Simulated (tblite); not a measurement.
# Run report: C$_{3}$H$_{11}$BrGe$_{2}$Si, geometry relaxation (part 1 of 2)

C$_{3}$H$_{11}$BrGe$_{2}$Si, computed with GFN2-xTB geometry optimisation, gas phase (tblite 0.8.0).

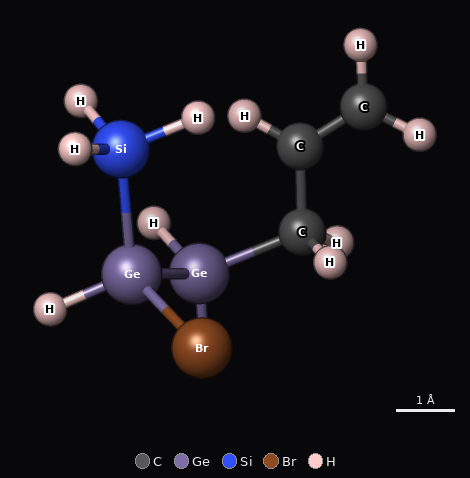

Fig. 1: The input geometry (ball-and-stick view, seen at a tilt). Sticks mark near contacts.

The input
```
{"job": {"xc": "GFN2-xTB", "basis": "xTB", "kind": "relax"}, "charge": 0, "multiplicity": 1}
C     -2.468300     1.374800    -0.618600
C     -1.618600     0.587300     0.008600
C     -1.460000    -0.863800    -0.363700
Ge    -0.070500    -1.713000     0.673400
Ge     2.062700    -0.890800    -0.005200
Si     2.165600     1.389000     0.362500
Br     2.344700    -1.301100    -2.288700
H     -3.086500     1.002800    -1.423400
H     -2.565600     2.416100    -0.327300
H     -1.019500     0.996800     0.828400
H     -1.205800    -0.941400    -1.444000
H     -2.431300    -1.394600    -0.186700
H     -0.291000    -1.421700     2.197600
H     -0.114100    -3.251000     0.436100
H      3.178800    -1.591800     0.792800
H      3.506900     1.883300     0.022000
H      1.902600     1.663800     1.788200
H      1.161100     2.061500    -0.463600
```

The first line tells a small driver script what to run in tblite; the rest is the geometry in Å.

Run on 1 CPU thread, shared host.

Launch command:
```bash
OMP_NUM_THREADS=1 python <driver script> task.json out
```

The program's output
```
step      E/eV     max force
  0    -590.82639    1.321
  1    -590.88939    0.723
  2    -590.93462    0.623
  3    -590.95418    0.539
  4    -590.97986    0.508
  5    -591.00556    0.504
  6    -591.02195    0.630
  7    -591.03842    0.468
  8    -591.04837    0.255
  9    -591.05525    0.230
 10    -591.05951    0.168
 11    -591.06323    0.180
 12    -591.06698    0.147
 13    -591.07031    0.157
 14    -591.07273    0.124
 15    -591.07435    0.079
 16    -591.07556    0.075
 17    -591.07657    0.082
 18    -591.07744    0.079
 19    -591.07827    0.091
 20    -591.07921    0.104
 21    -591.08033    0.110
 22    -591.08160    0.108
 23    -591.08295    0.101
 24    -591.08427    0.084
 25    -591.08555    0.085
 26    -591.08688    0.100
 27    -591.08842    0.101
 28    -591.09016    0.115
 29    -591.09201    0.134
 30    -591.09396    0.110
 31    -591.09599    0.115
 32    -591.09790    0.112
 33    -591.09962    0.128
 34    -591.10119    0.141
 35    -591.10273    0.114
 36    -591.10448    0.121
 37    -591.10647    0.133
 38    -591.10838    0.117
 39    -591.10988    0.113
 40    -591.11094    0.071
 41    -591.11174    0.068
 42    -591.11240    0.069
 43    -591.11305    0.077
 44    -591.11390    0.086
 45    -591.11518    0.101
 46    -591.11686    0.090
 47    -591.11849    0.086
 48    -591.11985    0.084
 49    -591.12137    0.097
 50    -591.12333    0.120
 51    -591.12578    0.115
 52    -591.12836    0.144
 53    -591.13053    0.140
 54    -591.13254    0.132
 55    -591.13492    0.115
 56    -591.13816    0.142
 57    -591.14232    0.140
 58    -591.14805    0.171
 59    -591.15439    0.211
 60    -591.15000    0.765
 61    -591.16366    0.284
 62    -591.16725    0.225
 63    -591.17253    0.107
 64    -591.17708    0.148
 65    -591.17986    0.091
 66    -591.18283    0.092
 67    -591.18444    0.086
 68    -591.18699    0.116
 69    -591.18900    0.136
 70    -591.19111    0.099
 71    -591.19280    0.117
 72    -591.19421    0.136
 73    -591.19562    0.115
 74    -591.19737    0.119
 75    -591.19901    0.098
 76    -591.20136    0.112
 77    -591.20315    0.087
 78    -591.20429    0.071
 79    -591.20508    0.059
 80    -591.20580    0.066
 81    -591.20653    0.074
 82    -591.20725    0.063
 83    -591.20797    0.071
 84    -591.20867    0.060
 85    -591.20942    0.067
 86    -591.21005    0.073
 87    -591.21063    0.081
 88    -591.21124    0.071
 89    -591.21212    0.092
 90    -591.21353    0.122
 91    -591.21553    0.125
 92    -591.21772    0.124
 93    -591.21954    0.097
 94    -591.22105    0.094
 95    -591.22252    0.100
 96    -591.22399    0.091
 97    -591.22522    0.082
 98    -591.22623    0.075
 99    -591.22723    0.085
100    -591.22846    0.102
101    -591.22990    0.103
102    -591.23121    0.097
103    -591.23230    0.085
104    -591.23333    0.104
105    -591.23443    0.107
106    -591.23570    0.136
107    -591.23750    0.122
108    -591.23986    0.110
109    -591.24122    0.087
110    -591.24300    0.096
111    -591.24499    0.135
112    -591.24620    0.202
113    -591.24753    0.120
114    -591.24906    0.089
115    -591.25115    0.152
116    -591.25220    0.079
117    -591.25357    0.080
118    -591.25494    0.083
119    -591.25616    0.086
120    -591.25697    0.196
121    -591.25871    0.117
122    -591.26014    0.093
123    -591.26159    0.066
124    -591.26237    0.060
125    -591.26320    0.059
126    -591.26388    0.057
127    -591.26453    0.051
128    -591.26514    0.049
129    -591.26569    0.070
130    -591.26613    0.055
131    -591.26655    0.056
132    -591.26703    0.050
133    -591.26757    0.051
134    -591.26809    0.074
135    -591.26855    0.052
136    -591.26903    0.056
137    -591.26955    0.041
138    -591.27006    0.043
139    -591.27046    0.042
140    -591.27081    0.043
141    -591.27127    0.047
142    -591.27185    0.060
143    -591.27241    0.072
144    -591.27284    0.055
145    -591.27319    0.039
146    -591.27319    0.040
147    -591.27333    0.028
148    -591.27362    0.032
149    -591.27371    0.035
150    -591.27394    0.031
151    -591.27406    0.029
152    -591.27421    0.033
153    -591.27434    0.044
154    -591.27448    0.032
155    -591.27457    0.024
156    -591.27464    0.025
157    -591.27474    0.032
158    -591.27488    0.040
159    -591.27503    0.030
160    -591.27516    0.028
161    -591.27526    0.020
162    -591.27535    0.027
163    -591.27547    0.026
164    -591.27562    0.035
165    -591.27581    0.045
166    -591.27604    0.044
167    -591.27628    0.044
168    -591.27649    0.035
169    -591.27670    0.043
170    -591.27699    0.053
171    -591.27743    0.074
172    -591.27800    0.086
173    -591.27847    0.060
174    -591.27873    0.038
175    -591.27888    0.037
176    -591.27904    0.041
177    -591.27922    0.045
178    -591.27939    0.030
179    -591.27952    0.027
180    -591.27963    0.025
181    -591.27973    0.029
182    -591.27981    0.024
183    -591.27988    0.022
184    -591.27995    0.023
185    -591.28005    0.035
186    -591.28018    0.040
187    -591.28032    0.031
188    -591.28042    0.025
189    -591.28050    0.028
190    -591.28056    0.030
191    -591.28064    0.023
192    -591.28068    0.016
193    -591.28073    0.015
194    -591.28077    0.017
195    -591.28081    0.016
196    -591.28085    0.016
197    -591.28089    0.014
198    -591.28093    0.017
199    -591.28099    0.022
200    -591.28105    0.024
201    -591.28110    0.024
202    -591.28115    0.026
203    -591.28121    0.024
204    -591.28129    0.036
205    -591.28137    0.037
206    -591.28144    0.024
207    -591.28149    0.016
208    -591.28154    0.023
209    -591.28162    0.030
210    -591.28170    0.034
211    -591.28177    0.023
212    -591.28183    0.021
213    -591.28188    0.027
214    -591.28194    0.030
215    -591.28202    0.023
216    -591.28208    0.017
217    -591.28211    0.013
218    -591.28216    0.018
219    -591.28222    0.021
220    -591.28228    0.018
221    -591.28232    0.019
222    -591.28236    0.014
223    -591.28240    0.014
224    -591.28245    0.022
225    -591.28251    0.023
226    -591.28256    0.022
227    -591.28260    0.019
228    -591.28263    0.012
229    -591.28266    0.018
230    -591.28268    0.016
231    -591.28270    0.013
232    -591.28272    0.011
233    -591.28274    0.011
234    -591.28275    0.014
235    -591.28277    0.012
236    -591.28278    0.011
237    -591.28280    0.010
238    -591.28282    0.010
239    -591.28284    0.012
240    -591.28287    0.016
241    -591.28289    0.013
242    -591.28291    0.008
243    -591.28292    0.009
244    -591.28293    0.010
245    -591.28295    0.017
246    -591.28298    0.020
247    -591.28301    0.014
248    -591.28303    0.010
249    -591.28304    0.014
250    -591.28307    0.018
251    -591.28312    0.024
252    -591.28317    0.021
253    -591.28321    0.013
254    -591.28324    0.014
255    -591.28328    0.017
256    -591.28335    0.023
257    -591.28343    0.022
258    -591.28349    0.014
259    -591.28353    0.014
260    -591.28356    0.015
261    -591.28359    0.016
262    -591.28363    0.014
263    -591.28365    0.012
264    -591.28368    0.013
265    -591.28370    0.015
266    -591.28373    0.012
267    -591.28375    0.010
268    -591.28376    0.007
269    -591.28376    0.007
270    -591.28377    0.007
271    -591.28378    0.009
272    -591.28379    0.008
273    -591.28379    0.007
274    -591.28380    0.006
275    -591.28380    0.007
276    -591.28381    0.006
277    -591.28381    0.007
278    -591.28382    0.009
279    -591.28384    0.010
280    -591.28385    0.008
281    -591.28385    0.007
282    -591.28386    0.006
283    -591.28387    0.005
284    -591.28387    0.006
285    -591.28388    0.005
286    -591.28388    0.005
287    -591.28388    0.004
```

Trajectory as extended XYZ (Å, eV, eV/Å), 12 frames, from step=0 to step=287
```
18
Properties=species:S:1:pos:R:3:forces:R:3 step=0 energy=-590.82639
C    -2.4683    1.3748   -0.6186   -0.0480   0.3980   0.1120
C    -1.6186    0.5873    0.0086    0.0030  -0.1390  -0.0420
C    -1.4600   -0.8638   -0.3637   -0.8540   0.1110  -0.2760
Ge   -0.0705   -1.7130    0.6734    0.4040  -1.0470   0.6960
Ge    2.0627   -0.8908   -0.0052    0.0090   0.0400   0.0660
Si    2.1656    1.3890    0.3625    0.3450   0.8080   0.1390
Br    2.3447   -1.3011   -2.2887    0.0890  -0.1270   0.2490
H    -3.0865    1.0028   -1.4234    0.0510   0.1630   0.0800
H    -2.5656    2.4161   -0.3273   -0.1140  -0.2390  -0.2190
H    -1.0195    0.9968    0.8284   -0.1020  -0.2630  -0.1950
H    -1.2058   -0.9414   -1.4440   -0.3320  -0.0300   0.5150
H    -2.4313   -1.3946   -0.1867    0.6420   0.4030  -0.3500
H    -0.2910   -1.4217    2.1976    0.0550  -0.2360  -0.6040
H    -0.1141   -3.2510    0.4361   -0.1540   0.3890   0.2710
H     3.1788   -1.5918    0.7928    0.1120  -0.2070  -0.2830
H     3.5069    1.8833    0.0220   -0.1300   0.0290   0.0420
H     1.9026    1.6638    1.7882    0.0020  -0.0760  -0.2240
H     1.1611    2.0615   -0.4636    0.0220   0.0230   0.0240
18
Properties=species:S:1:pos:R:3:forces:R:3 step=26 energy=-591.08688
C    -2.4524    1.3874   -0.6144   -0.0130  -0.0130  -0.0360
C    -1.6536    0.5351   -0.0010    0.0070   0.0400   0.0140
C    -1.5292   -0.9149   -0.3582    0.0470   0.0100   0.0120
Ge   -0.0856   -1.8126    0.6656   -0.0590  -0.0180   0.0440
Ge    2.0605   -0.8131    0.0535    0.0330  -0.0030   0.0100
Si    2.2666    1.5480    0.3643   -0.0180   0.0080  -0.0170
Br    2.3788   -1.3561   -2.1946   -0.0130   0.0330   0.0720
H    -3.0751    1.0798   -1.4372   -0.0300  -0.0290  -0.0500
H    -2.5302    2.4224   -0.3276    0.0480  -0.0080   0.0320
H    -1.0446    0.8830    0.8281    0.0170   0.0070   0.0570
H    -1.3132   -1.0155   -1.4248   -0.0810   0.0030  -0.0580
H    -2.4807   -1.4212   -0.1852   -0.0130  -0.0090  -0.0090
H    -0.3661   -1.5682    2.1403    0.0340  -0.0330  -0.0360
H    -0.2230   -3.3137    0.4979    0.0510   0.0100   0.0070
H     3.2162   -1.6578    0.6640   -0.0470   0.0350  -0.0200
H     3.6015    2.0440    0.0394    0.0050  -0.0400  -0.0090
H     1.9617    1.8053    1.7735   -0.0010  -0.0050  -0.0380
H     1.2595    2.1745   -0.4951    0.0320   0.0120   0.0250
18
Properties=species:S:1:pos:R:3:forces:R:3 step=52 energy=-591.12836
C    -2.3351    1.3669   -0.6829    0.0380  -0.0530   0.0580
C    -1.7349    0.4469    0.0536   -0.1080   0.0920  -0.0250
C    -1.6841   -1.0115   -0.2802   -0.0210   0.0580  -0.0120
Ge   -0.1359   -1.8694    0.6147   -0.0070  -0.0390  -0.0270
Ge    1.9202   -0.6686    0.0895    0.0700  -0.0460   0.0440
Si    2.3501    1.6627    0.3460    0.0220   0.0880  -0.0200
Br    2.3764   -1.1894   -2.1336   -0.0380   0.0060  -0.0270
H    -2.8547    1.1250   -1.5989    0.1230  -0.0180   0.0560
H    -2.3504    2.4037   -0.3878   -0.0040  -0.0250  -0.0210
H    -1.2601    0.7403    0.9902   -0.0430  -0.0210  -0.0740
H    -1.6235   -1.1455   -1.3630   -0.0720  -0.0100   0.0240
H    -2.6061   -1.4958    0.0531    0.0300  -0.0040  -0.0110
H    -0.4054   -1.8401    2.1067    0.0310   0.0130   0.0160
H    -0.0663   -3.3466    0.2804   -0.0150   0.0050  -0.0100
H     3.0626   -1.5079    0.7249    0.0010   0.0240   0.0320
H     3.7662    1.8527    0.0207   -0.0700   0.0520   0.0160
H     2.0846    2.0702    1.7291    0.0020  -0.0640  -0.0790
H     1.4877    2.4126   -0.5743    0.0620  -0.0570   0.0600
```

Cost: the GFN2-xTB geometry optimisation behind this (18 atoms in its input) took 2.7 s (wall time) on one thread of Intel Xeon 6975P-C. The machine was shared, so the time is rough.
